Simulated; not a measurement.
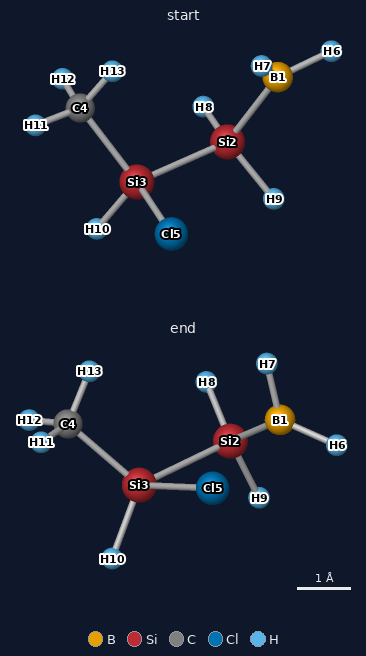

The structure of CH$_{8}$BClSi$_{2}$ (coarse preliminary run) before (top) and after (bottom) a relaxation, at one scale.

A ball-and-stick model, seen at a tilt.

The start comes from a force field.

The calculation used RKS PBE-D4/def2-SVP.

Input file:
```yaml
crystal:
  periodic: [false, false, false]
  atoms:
    - {symbol: B, position_ang: [-0.471400, 1.578700, 1.478100]}
    - {symbol: Si, position_ang: [-1.163100, 0.909700, -0.221600]}
    - {symbol: Si, position_ang: [0.393600, -0.369600, -1.140500]}
    - {symbol: C, position_ang: [0.902800, -1.759400, 0.037700]}
    - {symbol: Cl, position_ang: [2.146800, 0.770400, -1.474900]}
    - {symbol: H, position_ang: [-1.213300, 2.347200, 2.107500]}
    - {symbol: H, position_ang: [0.589500, 1.350400, 1.853900]}
    - {symbol: H, position_ang: [-2.327600, 0.123100, 0.006400]}
    - {symbol: H, position_ang: [-1.469300, 2.038100, -1.091800]}
    - {symbol: H, position_ang: [-0.052400, -0.917800, -2.379800]}
    - {symbol: H, position_ang: [1.604000, -2.411500, -0.386800]}
    - {symbol: H, position_ang: [-0.064900, -2.365600, 0.239400]}
    - {symbol: H, position_ang: [1.145900, -1.328500, 0.987000]}
basis:
  gaussian: {orbitals: def2-SVP}
hamiltonian: {xc: pbe, dispersion: d4}
relax: {f_tol: 0.03, max_steps: 200}
```

Run as
```bash
dft run in.yaml --threads 4 --pin off --events-out ev --progress --plain --max-ram 10444MiB
```

> Summarise the run.

The largest move after the best rigid fit is that of H6, 1.87 Å. By element the largest moves are H 1.87 Å, Cl 1.39 Å, B 0.67 Å, Si 0.38 Å, C 0.30 Å. Among the contacts that change: B1–Cl5 4.028 → 2.227 Å, Si2–Si3 2.215 → 2.340 Å, Si3–Cl5 2.118 → 2.211 Å, B1–Si2 1.953 → 2.041 Å. Bond angles that change, for instance: Si2–Si3–Cl5 109.7° → 87.7°, B1–Si2–Si3 108.1° → 86.8°, Si2–Si3–H10 111.3° → 124.7°. Among other motions, groups turn about Si2–Si3 by about 45°. The energy falls by 19.0 kcal/mol in 30 accepted moves (34 points after the start). Largest force component: 3.7 eV/Å at the start, 0.013 eV/Å at the end. The line search rejected the trial steps at points 10, 17, 20, 24 of the run, counted from 0. The run took 54 s on 4 threads of Arm Neoverse V2 (shared host).
